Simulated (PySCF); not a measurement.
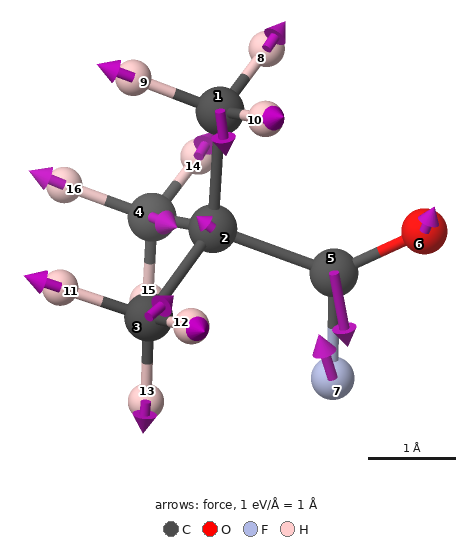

Starting geometry of C5H9FO with the computed forces as purple arrows. A ball-and-stick model, seen from a free direction.

The start comes from GFN2-xTB.

All numbers below come from PBE0-D3(BJ)/def2-SVP geometry optimisation, gas phase in PySCF 2.14.0, density-fitted response routines. 

What follows when this structure is relaxed?

Answer. It isn't relaxed: the largest force vector, on C5, is 0.97 eV/Å. The final displacements follow the starting forces only in part (cosine between the two patterns 0.43). The energy falls by 0.037 eV in 9 geometry steps. The largest moves after the best rigid fit, 0.036 Å, are those of O6 and H8. Largest moves by element: O 0.036 Å, H 0.036 Å, F 0.026 Å, C 0.015 Å. Some distances before and after: C5–F7 1.370 → 1.346 Å, C1–H10 1.087 → 1.100 Å, C2–C5 1.504 → 1.513 Å, C5–O6 1.179 → 1.183 Å. Cost: 2.2 min on 1 thread of Intel(R) Xeon(R) Platinum 8175M CPU @ 2.50GHz, on a shared host.
